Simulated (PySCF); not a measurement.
**C4H9ClO3Si: density, localisation and related maps**

```xyz
18

C    -2.4246    0.2499   -0.9760
O    -1.5912    0.6345    0.1016
C    -0.8996   -0.4178    0.6805
C    -0.0706    0.1505    1.8499
O     1.2373    0.3389    1.4007
Si    1.5334   -0.5367    0.0511
C     2.2957    0.5684   -1.2934
Cl    3.0393   -0.4719   -2.5278
O    -0.0135   -1.0102   -0.2185
H    -3.1844   -0.4632   -0.6368
H    -1.8399   -0.2044   -1.7802
H    -2.9017    1.1610   -1.3291
H    -1.5999   -1.2040    1.0123
H    -0.4856    1.1112    2.1575
H    -0.0698   -0.5480    2.6906
H     2.3005   -1.7461    0.3051
H     1.5739    1.1982   -1.8109
H     3.0918    1.1960   -0.9016
```

Geometry: GFN2-xTB.

All numbers below come from PBE0/pcSseg-1, SCF density, gas phase, non-relativistic in PySCF 2.14.0.

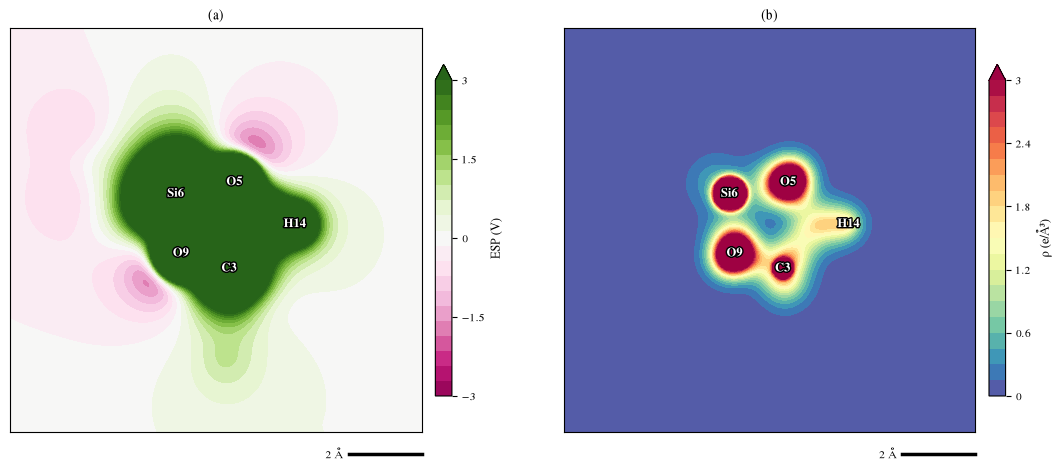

Figure 1. (a) electrostatic potential; (b) electron density on the plane of atoms C3, O9 and Si6.

### Read the bonding off the picture.

- The section cuts through C, O, Si and H sites.
- C–O (1.39 Å): the density is about 2.1 e/Å³ at the midpoint, with its minimum of 1.8 e/Å³ about 0.5 Å from C.
- Si–O (1.64 Å): the density is about 1.2 e/Å³ at the midpoint.
- In this plane, outside the dense part of the molecule, the potential is most negative (−1.7 V) near O5.

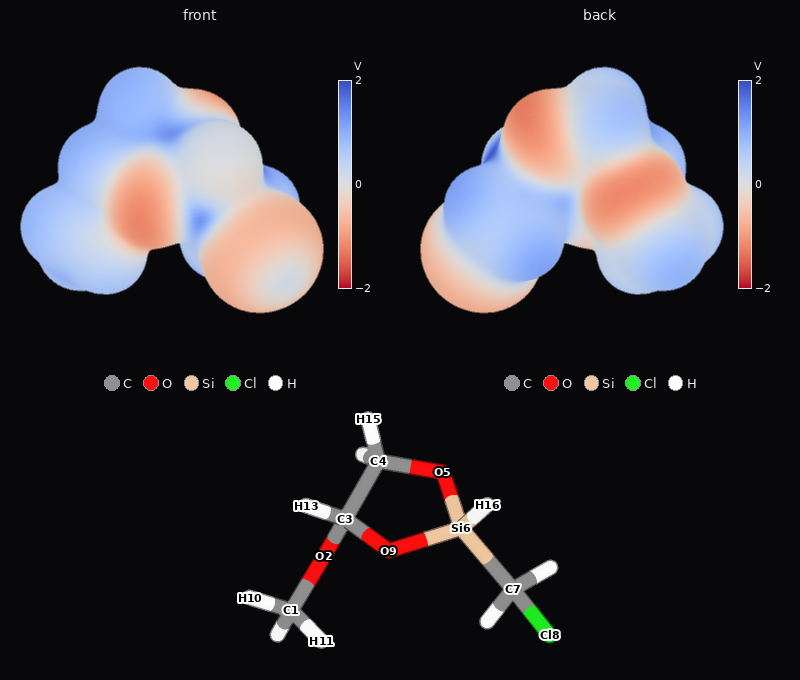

Figure 2. The electrostatic potential painted on the density surface at 0.002 e/bohr³, seen from the front and from behind; the colour scale runs from red (negative) to blue (positive). The bare structure is drawn below in the same view.

### Where is the surface potential most negative and most positive?

The most negative region (about −1.2 V) lies over O5 and O9, the most positive (about +1.6 V) over Si6.

### What dipole moment does the calculation give?

Its dipole moment is 2.17 D.

The PBE0/pcSseg-1 NMR shielding run behind this (18 atoms in its input) took 84 s of wall time on one thread of Intel Xeon at 2.7 GHz, with a peak memory of 0.91 GiB. The host was shared, so the time is rough.
